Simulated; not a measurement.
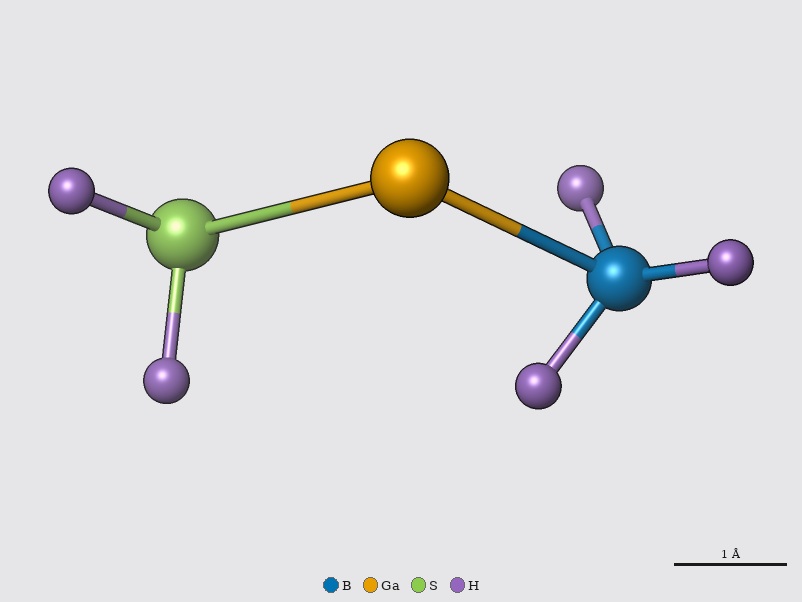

Rendered structure (ball-and-stick style).

The species has charge +1 and is a spin singlet. Computed geometry: PBE0-D4/def2-TZVP optimisation. No frequency run is at hand to confirm it as a minimum.

Describe the molecule.

It has 8 atoms: 1 boron, 1 gallium, 5 hydrogen and 1 sulfur (BGaH₅S⁺). The point group is C1. Coordination, clear cases only: 1 Ga bent; 1 S trigonal pyramidal.

The PBE0-D4/def2-TZVP run behind this (8 atoms in its input) needed 46 s (wall time) on 2 threads of Intel Xeon 6975P-C. The host was shared, so the time is rough. The program was a development build.
